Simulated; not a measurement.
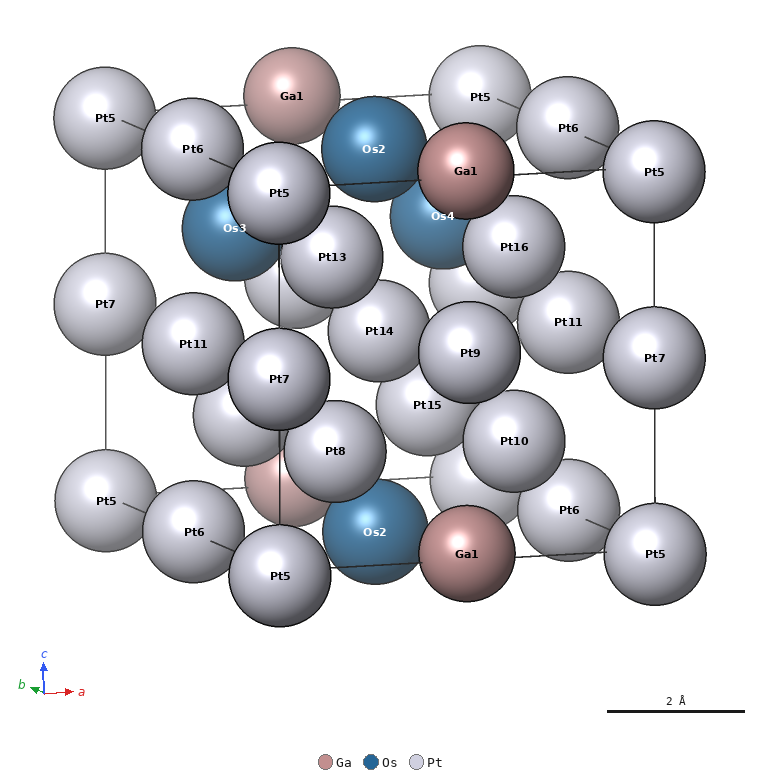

*The starting structure (spheres-only view of the cell of the calculation, seen slightly off an axis; atoms are numbered from 1 in the order of the input). An atom can appear more than once, as a periodic image.*

## Geometry relaxation, with input and output: GaOs₃Pt₁₂ (part 1 of 3)

The run: geometry relaxation of GaOs₃Pt₁₂ (16 atoms in the cell). Method and program: DFT PBE, scalar-relativistic, plane waves, PAW, no spin polarisation.

The structure was built on a prototype by a generator; it need not be a known phase. It belongs to a series of runs on one base structure; here: elements placed on the bcc lattice at random, relaxed further on a centred mesh. Figures and captions count atoms from 1; the log counts them from 0 in places.

Input file
```yaml
crystal:
  lattice:
    - [5.8548251794, 7.32667e-05, -4.51796e-05]
    - [7.32667e-05, 7.4514968696, 0.0254104686]
    - [-4.51796e-05, 0.0254104686, 5.6735366609]
  atoms:
    - { symbol: Ga, position: [0.5006381616, 0.0043399986, 0.0162711778] }
    - { symbol: Os, position: [0.5005047812, 0.5304318991, 0.9703114027] }
    - { symbol: Os, position: [0.2233148353, 0.7356696078, 0.7384075373] }
    - { symbol: Os, position: [0.7778824827, 0.7356231948, 0.7384295491] }
    - { symbol: Pt, position: [0.000503726, 0.0011170693, 0.9868125221] }
    - { symbol: Pt, position: [0.0007133721, 0.4981791513, 0.0044003978] }
    - { symbol: Pt, position: [0.0005310688, 0.0032808551, 0.4999288428] }
    - { symbol: Pt, position: [0.2621384956, 0.2465551921, 0.2490187695] }
    - { symbol: Pt, position: [0.5006207466, 0.9863958716, 0.5452751243] }
    - { symbol: Pt, position: [0.7390373236, 0.2466766065, 0.2489108487] }
    - { symbol: Pt, position: [0.0006707391, 0.4966616887, 0.496062339] }
    - { symbol: Pt, position: [0.2569496858, 0.7570050426, 0.2438044141] }
    - { symbol: Pt, position: [0.258283099, 0.2535256039, 0.7559128698] }
    - { symbol: Pt, position: [0.5006568181, 0.5060913879, 0.4996935056] }
    - { symbol: Pt, position: [0.7441889849, 0.75690818, 0.2437432173] }
    - { symbol: Pt, position: [0.7429704455, 0.2535964519, 0.7558570211] }
  symmetry: { detect: false }
basis:
  ecutwfc: 420
kpoints:
  mp_grid: { grid: [4, 3, 4] }
hamiltonian:
  xc: pbe
scf:
  occupations: { method: gaussian, width: 0.1 }
  lower_state_search: "off"
output:
  forces: true
  stress: true
  eigenvalues: true
relax:
  adjacent_minimum: "off"
  f_tol: 0.04
  max_steps: 25
  cell: { stress_tol: 0.3 }
```

Machine: 4 threads of AMD EPYC (Zen 3), 32 GiB of memory available, shared host.

Command:
```bash
dft run input.yaml --threads 4 --pin off --max-ram 9216MiB --backend cpu --events-out ev --progress --plain --runs-dir out
```

Output
```
Engine: dft, x86_64-unknown-linux-gnu
Pseudopotentials: kind: paw
Pseudopotential: Ga, paw, valence charge 13, recommended cutoff 420 eV (normal), Ga.paw
Pseudopotential: Os, paw, valence charge 16, recommended cutoff 420 eV (normal), Os.paw
Pseudopotential: Pt, paw, valence charge 18, recommended cutoff 420 eV (normal), Pt.paw
Functional definition: PBE
  parameter kappa = 0.804
  parameter beta = 0.06672455060314922
  exchange = pbe_x(kappa = kappa, mu = beta*pi^2/3)
  correlation = pbe_c(beta = beta)
Crystal: 16 atoms, lattice volume = 247.517 Å³
Basis set: ecut = 420 eV, 4847 PW (Γ), exchange–correlation on 80×100×80 points (8 copies of the dense FFT grid, shifted against one another)
Bands: 167, of which v1, the nominal top of the filled ones, is band 139 counted from 1 (138 counted from 0)
Symmetry: 1 space group operations
k-points: 26 of 48 (time reversal used)
Non-local potential: Ga, projectors of the file, l = 0: 2, l = 1: 2, l = 2: 3, l = 3: 1
Non-local potential: Os, projectors of the file, l = 0: 3, l = 1: 2, l = 2: 2, l = 3: 1
Non-local potential: Pt, projectors of the file, l = 0: 3, l = 1: 2, l = 2: 2, l = 3: 1
PAW form: soft (Blöchl's): semilocal exchange-correlation on the pseudo side does not see the compensation charge
PAW one-centre angular grid: Ga, 590 points (default); XC on 64 Gauss nodes
PAW one-centre angular grid: Os, 590 points (default); XC on 64 Gauss nodes
PAW one-centre angular grid: Pt, 590 points (default); XC on 64 Gauss nodes
Initial density: superposition of atomic densities (neutral atoms: chi_scale 0, normalization atom), corrected by the library's trained network
Initial wavefunctions: pseudopotential atomic-orbital guess
Functional: x = pbe(κ = 0.804, μ = 0.2195149727645171), c = pbe(β = 0.06672455060314922)
SCF iter   1: F=—  HF=-188212.674153 eV  |F-HF|=—  |Δ(HF+E_count)|=         —  Δρ=8.91e-3  dr2=3.38e-1  ethr=1.77e-3  ⟨swp⟩=5.0  Hψ=14231  notcnv=0  defer=204
preconditioner: auto → Kerker (q_TF=auto, 2.780 Å⁻¹)  [metal: Δε(μ)=0.009 eV  Ē_g=8.415 eV  σ=0.100 eV  W_gap=0.05  n_scr=96 (ndim 8)  ℏωp=29.6 eV  f_vac=0.000  D(μ)=17.47/eV (n_scr^D=204)]
SCF iter   2: F=—  HF=-188212.672789 eV  |F-HF|=—  |Δ(HF+E_count)|=   1.36e-3  Δρ=4.69e-3  dr2=1.07e-1  ethr=1.22e-4  ⟨swp⟩=1.0  Hψ=5018  notcnv=0  defer=209
SCF iter   3: F=—  HF=-188212.669861 eV  |F-HF|=—  |Δ(HF+E_count)|=   2.93e-3  Δρ=6.42e-4  dr2=3.99e-3  ethr=3.86e-5  ⟨swp⟩=1.2  Hψ=3893  notcnv=0  defer=209
SCF iter   4: F=—  HF=-188212.669614 eV  |F-HF|=—  |Δ(HF+E_count)|=   2.47e-4  Δρ=2.42e-4  dr2=4.76e-4  ethr=1.44e-6  ⟨swp⟩=2.5  Hψ=5100  notcnv=0  defer=209
SCF iter   5: F=—  HF=-188212.669539 eV  |F-HF|=—  |Δ(HF+E_count)|=   7.59e-5  Δρ=1.45e-4  dr2=9.22e-5  ethr=1.72e-7  ⟨swp⟩=2.0  Hψ=4554  notcnv=0  defer=209
SCF iter   6: F=—  HF=-188212.668507 eV  |F-HF|=—  |Δ(HF+E_count)|=   1.03e-3  Δρ=4.95e-5  dr2=9.20e-6  ethr=3.33e-8  ⟨swp⟩=2.2  Hψ=5310  notcnv=0  defer=209
SCF iter   7: F=—  HF=-188212.668507 eV  |F-HF|=—  |Δ(HF+E_count)|=   5.54e-7  Δρ=1.03e-5  dr2=3.90e-7  ethr=3.32e-9  ⟨swp⟩=2.0  Hψ=5821  notcnv=0  defer=209
SCF iter   8: F=-188212.668507 eV  HF=-188212.668507 eV  |F-HF|=2.79e-8  |Δ(HF+E_count)|=   2.53e-8  Δρ=2.81e-6  dr2=4.06e-8  ethr=3.61e-11  ⟨swp⟩=8.0  Hψ=15856  notcnv=0
SCF 1 converged in 8 iterations: F = -188212.668507 eV  dr2 = 4.06e-8
  greatest PAW one-centre occupation: 1.000 electrons in one spin orbital (limit 2), on the Pt atom at site 13 (counted from 0), in its partial waves of l = 0
relax step   1: F+E_penalty+E_count = -188212.66850659 eV  Δ(F+E_penalty+E_count) = +0.000e0 eV  max|allowed force component| = 4.264e-1 eV/Å  Δτ_max = 0.0000 Å  P = -0.189 GPa  Ω = 247.517 Å³  (8 SCF iters, dr2 threshold 1.00e-7 eV, accepted)
Crystal: 16 atoms, lattice volume = 244.819 Å³
Basis set: ecut = 420 eV, 4795 PW (Γ), exchange–correlation on 80×100×80 points (8 copies of the dense FFT grid, shifted against one another)
Initial density: handed on by an earlier stage of this run
Initial wavefunctions: those handed on with the density
iter 1 solved again at ethr=1.49e-4 eV; its pass at ethr=3.10e-3 eV (dr2=4.13e-1 eV) is discarded
SCF iter   1: F=—  HF=-188213.049172 eV  |F-HF|=—  |Δ(HF+E_count)|=         —  Δρ=1.30e-2  dr2=4.08e-1  ethr=1.49e-4  ⟨swp⟩=2.7  Hψ=22416  notcnv=0
preconditioner: auto → Kerker (q_TF=auto, 2.785 Å⁻¹)  [metal: Δε(μ)=0.000 eV  Ē_g=8.532 eV  σ=0.100 eV  W_gap=0.00  n_scr=94 (ndim 8)  ℏωp=29.7 eV  f_vac=0.000  D(μ)=15.89/eV (n_scr^D=158)]
SCF iter   2: F=—  HF=-188213.019373 eV  |F-HF|=—  |Δ(HF+E_count)|=   2.98e-2  Δρ=6.81e-3  dr2=1.31e-1  ethr=1.47e-4  ⟨swp⟩=1.0  Hψ=4348  notcnv=0
SCF iter   3: F=—  HF=-188213.006583 eV  |F-HF|=—  |Δ(HF+E_count)|=   1.28e-2  Δρ=8.72e-4  dr2=5.48e-3  ethr=4.74e-5  ⟨swp⟩=1.8  Hψ=5123  notcnv=0
SCF iter   4: F=—  HF=-188213.006232 eV  |F-HF|=—  |Δ(HF+E_count)|=   3.50e-4  Δρ=5.53e-4  dr2=1.06e-3  ethr=1.98e-6  ⟨swp⟩=3.2  Hψ=7663  notcnv=0
SCF iter   5: F=—  HF=-188213.004806 eV  |F-HF|=—  |Δ(HF+E_count)|=   1.43e-3  Δρ=2.32e-4  dr2=3.11e-4  ethr=3.83e-7  ⟨swp⟩=3.0  Hψ=5325  notcnv=0
SCF iter   6: F=—  HF=-188213.004771 eV  |F-HF|=—  |Δ(HF+E_count)|=   3.53e-5  Δρ=4.72e-5  dr2=1.64e-5  ethr=1.12e-7  ⟨swp⟩=1.0  Hψ=4348  notcnv=0
SCF iter   7: F=-188213.004769 eV  HF=-188213.004770 eV  |F-HF|=9.56e-7  |Δ(HF+E_count)|=   1.58e-6  Δρ=1.41e-5  dr2=1.21e-6  ethr=5.78e-10  ⟨swp⟩=5.7  Hψ=21864  notcnv=0
SCF 2 converged in 7 iterations: F = -188213.004769 eV  dr2 = 1.21e-6
  greatest PAW one-centre occupation: 1.000 electrons in one spin orbital (limit 2), on the Pt atom at site 5 (counted from 0), in its partial waves of l = 0
relax step   2: F+E_penalty+E_count = -188213.00476861 eV  Δ(F+E_penalty+E_count) = -3.363e-1 eV  max|allowed force component| = 4.869e-1 eV/Å  Δτ_max = 0.0740 Å  P = +1.637 GPa  Ω = 244.819 Å³  energy of the carried Pulay correction = +1.293e-3 eV  (7 SCF iters, dr2 threshold 1.60e-6 eV, accepted)
Crystal: 16 atoms, lattice volume = 246.130 Å³
Basis set: ecut = 420 eV, 4839 PW (Γ), exchange–correlation on 80×100×80 points (8 copies of the dense FFT grid, shifted against one another)
iter 1 solved again at ethr=2.35e-5 eV; its pass at ethr=3.10e-3 eV (dr2=6.51e-2 eV) is discarded
SCF iter   1: F=—  HF=-188213.157967 eV  |F-HF|=—  |Δ(HF+E_count)|=         —  Δρ=6.11e-3  dr2=6.56e-2  ethr=2.35e-5  ⟨swp⟩=2.0  Hψ=20818  notcnv=0
preconditioner: auto → Kerker (q_TF=auto, 2.783 Å⁻¹)  [metal: Δε(μ)=0.002 eV  Ē_g=8.471 eV  σ=0.100 eV  W_gap=0.01  n_scr=98 (ndim 8)  ℏωp=29.7 eV  f_vac=0.000  D(μ)=16.30/eV (n_scr^D=160)]
SCF iter   2: F=—  HF=-188213.152036 eV  |F-HF|=—  |Δ(HF+E_count)|=   5.93e-3  Δρ=3.42e-3  dr2=2.40e-2  ethr=2.35e-5  ⟨swp⟩=1.0  Hψ=4344  notcnv=0
SCF iter   3: F=—  HF=-188213.148977 eV  |F-HF|=—  |Δ(HF+E_count)|=   3.06e-3  Δρ=3.78e-4  dr2=5.67e-4  ethr=8.68e-6  ⟨swp⟩=2.8  Hψ=7862  notcnv=0
SCF iter   4: F=—  HF=-188213.148089 eV  |F-HF|=—  |Δ(HF+E_count)|=   8.88e-4  Δρ=2.04e-4  dr2=1.02e-4  ethr=2.05e-7  ⟨swp⟩=3.0  Hψ=5899  notcnv=0
SCF iter   5: F=—  HF=-188213.148013 eV  |F-HF|=—  |Δ(HF+E_count)|=   7.61e-5  Δρ=6.46e-5  dr2=2.31e-5  ethr=3.66e-8  ⟨swp⟩=3.0  Hψ=6031  notcnv=0
SCF iter   6: F=—  HF=-188213.148010 eV  |F-HF|=—  |Δ(HF+E_count)|=   2.93e-6  Δρ=1.71e-5  dr2=2.20e-6  ethr=8.35e-9  ⟨swp⟩=2.2  Hψ=6714  notcnv=0
SCF iter   7: F=-188213.148009 eV  HF=-188213.148009 eV  |F-HF|=1.00e-7  |Δ(HF+E_count)|=   3.11e-7  Δρ=4.62e-6  dr2=1.30e-7  ethr=5.78e-10  ⟨swp⟩=6.0  Hψ=18620  notcnv=0
SCF 3 converged in 7 iterations: F = -188213.148009 eV  dr2 = 1.30e-7
relax step   3: F+E_penalty+E_count = -188213.14800926 eV  Δ(F+E_penalty+E_count) = -1.432e-1 eV  max|allowed force component| = 3.177e-1 eV/Å  Δτ_max = 0.0690 Å  P = -0.650 GPa  Ω = 246.130 Å³  energy of the carried Pulay correction = +6.629e-4 eV  (7 SCF iters, dr2 threshold 1.60e-6 eV, accepted)
Crystal: 16 atoms, lattice volume = 245.214 Å³
Basis set: ecut = 420 eV, 4821 PW (Γ), exchange–correlation on 80×100×80 points (8 copies of the dense FFT grid, shifted against one another)
iter 1 solved again at ethr=4.15e-5 eV; its pass at ethr=3.10e-3 eV (dr2=1.15e-1 eV) is discarded
SCF iter   1: F=—  HF=-188213.228017 eV  |F-HF|=—  |Δ(HF+E_count)|=         —  Δρ=6.79e-3  dr2=1.17e-1  ethr=4.15e-5  ⟨swp⟩=2.1  Hψ=18160  notcnv=0
preconditioner: auto → Kerker (q_TF=auto, 2.784 Å⁻¹)  [metal: Δε(μ)=0.007 eV  Ē_g=8.497 eV  σ=0.100 eV  W_gap=0.04  n_scr=98 (ndim 8)  ℏωp=29.7 eV  f_vac=0.000  D(μ)=16.81/eV (n_scr^D=180)]
SCF iter   2: F=—  HF=-188213.216469 eV  |F-HF|=—  |Δ(HF+E_count)|=   1.15e-2  Δρ=3.78e-3  dr2=4.27e-2  ethr=4.15e-5  ⟨swp⟩=1.0  Hψ=4342  notcnv=0
SCF iter   3: F=—  HF=-188213.209867 eV  |F-HF|=—  |Δ(HF+E_count)|=   6.60e-3  Δρ=4.44e-4  dr2=8.96e-4  ethr=1.54e-5  ⟨swp⟩=2.0  Hψ=6337  notcnv=0
SCF iter   4: F=—  HF=-188213.208696 eV  |F-HF|=—  |Δ(HF+E_count)|=   1.17e-3  Δρ=1.17e-4  dr2=6.88e-5  ethr=3.23e-7  ⟨swp⟩=2.0  Hψ=7945  notcnv=0
SCF iter   5: F=—  HF=-188213.208695 eV  |F-HF|=—  |Δ(HF+E_count)|=   1.51e-6  Δρ=8.13e-5  dr2=1.52e-5  ethr=2.48e-8  ⟨swp⟩=3.1  Hψ=6528  notcnv=0
SCF iter   6: F=—  HF=-188213.208680 eV  |F-HF|=—  |Δ(HF+E_count)|=   1.45e-5  Δρ=2.47e-5  dr2=3.40e-6  ethr=5.50e-9  ⟨swp⟩=3.0  Hψ=6297  notcnv=0
SCF iter   7: F=-188213.208680 eV  HF=-188213.208680 eV  |F-HF|=2.01e-7  |Δ(HF+E_count)|=   4.28e-7  Δρ=5.61e-6  dr2=2.53e-7  ethr=5.78e-10  ⟨swp⟩=6.7  Hψ=19009  notcnv=0
SCF 4 converged in 7 iterations: F = -188213.208680 eV  dr2 = 2.53e-7
relax step   4: F+E_penalty+E_count = -188213.20867972 eV  Δ(F+E_penalty+E_count) = -6.067e-2 eV  max|allowed force component| = 1.861e-1 eV/Å  Δτ_max = 0.0651 Å  P = -0.177 GPa  Ω = 245.214 Å³  energy of the carried Pulay correction = +1.103e-3 eV  (7 SCF iters, dr2 threshold 1.60e-6 eV, accepted)
Crystal: 16 atoms, lattice volume = 243.876 Å³
Basis set: ecut = 420 eV, 4783 PW (Γ), exchange–correlation on 80×100×80 points (8 copies of the dense FFT grid, shifted against one another)
iter 1 solved again at ethr=6.71e-5 eV; its pass at ethr=3.10e-3 eV (dr2=1.86e-1 eV) is discarded
SCF iter   1: F=—  HF=-188213.248126 eV  |F-HF|=—  |Δ(HF+E_count)|=         —  Δρ=9.62e-3  dr2=1.86e-1  ethr=6.71e-5  ⟨swp⟩=2.6  Hψ=24931  notcnv=0
preconditioner: auto → Kerker (q_TF=auto, 2.787 Å⁻¹)  [metal: Δε(μ)=0.001 eV  Ē_g=8.543 eV  σ=0.100 eV  W_gap=0.01  n_scr=98 (ndim 8)  ℏωp=29.8 eV  f_vac=0.000  D(μ)=17.40/eV (n_scr^D=200)]
SCF iter   2: F=—  HF=-188213.226700 eV  |F-HF|=—  |Δ(HF+E_count)|=   2.14e-2  Δρ=5.47e-3  dr2=7.67e-2  ethr=6.71e-5  ⟨swp⟩=1.2  Hψ=4363  notcnv=0
SCF iter   3: F=—  HF=-188213.215010 eV  |F-HF|=—  |Δ(HF+E_count)|=   1.17e-2  Δρ=8.02e-4  dr2=1.15e-3  ethr=2.77e-5  ⟨swp⟩=2.0  Hψ=6797  notcnv=0
SCF iter   4: F=—  HF=-188213.213787 eV  |F-HF|=—  |Δ(HF+E_count)|=   1.22e-3  Δρ=2.16e-4  dr2=2.72e-4  ethr=4.17e-7  ⟨swp⟩=2.0  Hψ=7637  notcnv=0
SCF iter   5: F=—  HF=-188213.213754 eV  |F-HF|=—  |Δ(HF+E_count)|=   3.32e-5  Δρ=1.08e-4  dr2=5.48e-5  ethr=9.81e-8  ⟨swp⟩=3.0  Hψ=5809  notcnv=0
SCF iter   6: F=—  HF=-188213.213730 eV  |F-HF|=—  |Δ(HF+E_count)|=   2.31e-5  Δρ=5.29e-5  dr2=1.19e-5  ethr=1.98e-8  ⟨swp⟩=3.0  Hψ=6655  notcnv=0
SCF iter   7: F=-188213.213728 eV  HF=-188213.213729 eV  |F-HF|=1.22e-6  |Δ(HF+E_count)|=   1.73e-6  Δρ=1.24e-5  dr2=1.41e-6  ethr=5.78e-10  ⟨swp⟩=6.2  Hψ=23635  notcnv=0
SCF 5 converged in 7 iterations: F = -188213.213728 eV  dr2 = 1.41e-6
relax step   5: F+E_penalty+E_count = -188213.21372755 eV  Δ(F+E_penalty+E_count) = -5.048e-3 eV  max|allowed force component| = 3.797e-1 eV/Å  Δτ_max = 0.1002 Å  P = +1.038 GPa  Ω = 243.876 Å³  energy of the carried Pulay correction = +1.749e-3 eV  (7 SCF iters, dr2 threshold 1.60e-6 eV, accepted)
Crystal: 16 atoms, lattice volume = 245.289 Å³
Basis set: ecut = 420 eV, 4827 PW (Γ), exchange–correlation on 80×100×80 points (8 copies of the dense FFT grid, shifted against one another)
iter 1 solved again at ethr=2.89e-5 eV; its pass at ethr=3.10e-3 eV (dr2=7.99e-2 eV) is discarded
SCF iter   1: F=—  HF=-188213.253067 eV  |F-HF|=—  |Δ(HF+E_count)|=         —  Δρ=5.53e-3  dr2=8.00e-2  ethr=2.89e-5  ⟨swp⟩=2.5  Hψ=21779  notcnv=0
preconditioner: auto → Kerker (q_TF=auto, 2.784 Å⁻¹)  [metal: Δε(μ)=0.021 eV  Ē_g=8.490 eV  σ=0.100 eV  W_gap=0.12  n_scr=98 (ndim 8)  ℏωp=29.7 eV  f_vac=0.000  D(μ)=16.86/eV (n_scr^D=180)]
SCF iter   2: F=—  HF=-188213.246633 eV  |F-HF|=—  |Δ(HF+E_count)|=   6.43e-3  Δρ=3.01e-3  dr2=2.58e-2  ethr=2.89e-5  ⟨swp⟩=1.0  Hψ=4342  notcnv=0
SCF iter   3: F=—  HF=-188213.243844 eV  |F-HF|=—  |Δ(HF+E_count)|=   2.79e-3  Δρ=4.09e-4  dr2=4.00e-4  ethr=9.32e-6  ⟨swp⟩=2.3  Hψ=6392  notcnv=0
SCF iter   4: F=—  HF=-188213.242591 eV  |F-HF|=—  |Δ(HF+E_count)|=   1.25e-3  Δρ=1.39e-4  dr2=1.30e-4  ethr=1.45e-7  ⟨swp⟩=2.0  Hψ=7924  notcnv=0
SCF iter   5: F=—  HF=-188213.242580 eV  |F-HF|=—  |Δ(HF+E_count)|=   1.09e-5  Δρ=4.37e-5  dr2=9.04e-6  ethr=4.70e-8  ⟨swp⟩=2.0  Hψ=4532  notcnv=0
SCF iter   6: F=—  HF=-188213.242579 eV  |F-HF|=—  |Δ(HF+E_count)|=   7.25e-7  Δρ=3.01e-5  dr2=2.16e-6  ethr=5.78e-10  ⟨swp⟩=7.4  Hψ=22559  notcnv=0
SCF iter   7: F=-188213.242577 eV  HF=-188213.242577 eV  |F-HF|=3.20e-7  |Δ(HF+E_count)|=   1.99e-6  Δρ=8.31e-6  dr2=3.97e-7  ethr=5.78e-10  ⟨swp⟩=6.3  Hψ=16173  notcnv=0
SCF 6 converged in 7 iterations: F = -188213.242577 eV  dr2 = 3.97e-7
relax step   6: F+E_penalty+E_count = -188213.24257665 eV  Δ(F+E_penalty+E_count) = -2.885e-2 eV  max|allowed force component| = 2.401e-1 eV/Å  Δτ_max = 0.0511 Å  P = -0.528 GPa  Ω = 245.289 Å³  energy of the carried Pulay correction = +1.067e-3 eV  (7 SCF iters, dr2 threshold 1.60e-6 eV, accepted)
Crystal: 16 atoms, lattice volume = 244.615 Å³
Basis set: ecut = 420 eV, 4817 PW (Γ), exchange–correlation on 80×100×80 points (8 copies of the dense FFT grid, shifted against one another)
iter 1 solved again at ethr=1.23e-5 eV; its pass at ethr=3.10e-3 eV (dr2=3.40e-2 eV) is discarded
```

The PBE cell relaxation behind this (16 atoms in its input) took 5.2 min of wall time on 4 threads of AMD EPYC 7R43 (Zen 3). The machine was shared, and the program was a development build.
